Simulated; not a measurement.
Consider MgCoF$_{2}$.

The calculation's input:

```
crystal:
  lattice:
    - [0.0, 4.466321629, 4.466321629]
    - [4.466321629, 0.0, 4.466321629]
    - [4.466321629, 4.466321629, 0.0]
  atoms:
    - { symbol: Mg, position: [0.0, 0.0, 0.0] }
    - { symbol: Mg, position: [0.25, 0.25, 0.25] }
    - { symbol: Co, position: [0.75, 0.75, 0.75], spin: 2.59 }
    - { symbol: Co, position: [0.5, 0.5, 0.5], spin: 2.59 }
    - { symbol: F, position: [0.625, 0.625, 0.625] }
    - { symbol: F, position: [0.625, 0.625, 0.125] }
    - { symbol: F, position: [0.625, 0.125, 0.625] }
    - { symbol: F, position: [0.125, 0.625, 0.625] }
basis:
  ecutwfc: 420
kpoints:
  mp_grid: { grid: [8, 8, 8] }
hamiltonian:
  xc: pbe
scf:
  occupations: { method: gaussian, width: 0.1 }
output:
  forces: true
  stress: true
  eigenvalues: true
  populations: true
  write_density: true
  write_potential: true
  elf: true
  volumetric_format: npy
magnetization:
  spin_polarized: true
relax:
  adjacent_minimum: "off"
  f_tol: 0.01
  max_steps: 80
  cell: { stress_tol: 0.05 }
```

Command:

```sh
dft run input.yaml --threads 1 --pin off --max-ram 2560MiB --backend cpu --events-out ev --progress --plain --runs-dir out
```

Below, planes, directions and counts refer to the conventional cell (a = 8.95 Å, b = 8.95 Å, c = 8.95 Å, α = 90.00°, β = 90.00°, γ = 90.00°).

The fields are those of the relaxed geometry.

Space group Fd-3m; a structure generated by program, which may or may not match a known phase; the SCF solution may not be the lowest one; the program warned that another magnetic order may lie lower; spin-polarised.

Computed with DFT PBE, scalar-relativistic, plane waves, PAW.

What can the converged valence pseudo-density, electron localisation function and spin density tell about the bonding?

Co–F (1.94 Å): the density is about 0.56 e/Å³ at the midpoint; the ELF peaks at about 0.80 in the valence shell of F, 0.6 Å from its nucleus, and is about 0.10 at the midpoint: no shared electron pair shows on this line.
Mg–F (3.71 Å): ρ is about 0.03 e/Å³ halfway; the ELF is about 0.05 at the midpoint (no localised pair shows between them).
Mg–Mg (3.87 Å): the density is about 0.05 e/Å³ at the midpoint; the ELF peaks at about 0.75 between the atoms.
Mg–Co (3.87 Å): ρ is about 0.03 e/Å³ halfway; the ELF is about 0.10 at the midpoint (no shared electron pair shows on this line).
The largest spin moments sit on Co: +2.4 μB (×8) in one cell of 32 atoms, with smaller moments on F (up to +0.10 μB): parallel main moments (a ferromagnetic arrangement) in this solution. The cell of the calculation (8 atoms) carries 5.7 μB of net spin moment.

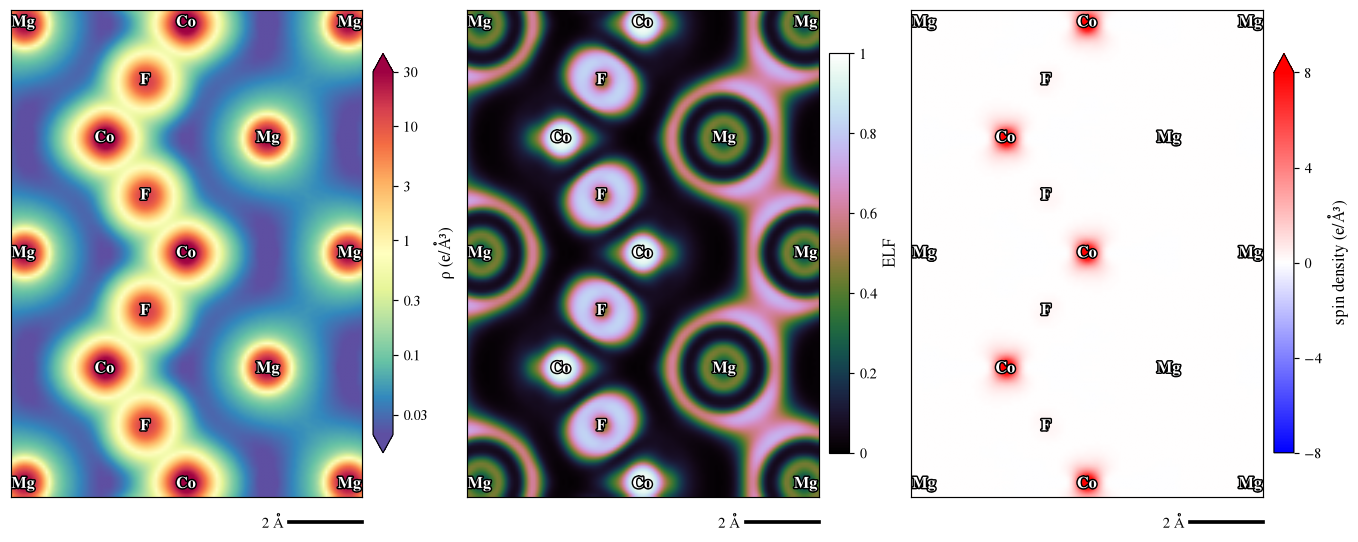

Computed valence pseudo-density, electron localisation function and spin density on the (101) plane of the conventional cell, in this order. 

The density is the valence pseudo-density of a PAW calculation; it isn't the true density close to the nuclei.

Time and hardware: the PBE cell relaxation behind this (8 atoms in its input) took 2.4 min (wall time) on one thread of Arm Neoverse V2, with a peak memory of 0.72 GiB. The host was shared with other jobs. The program was a development build.
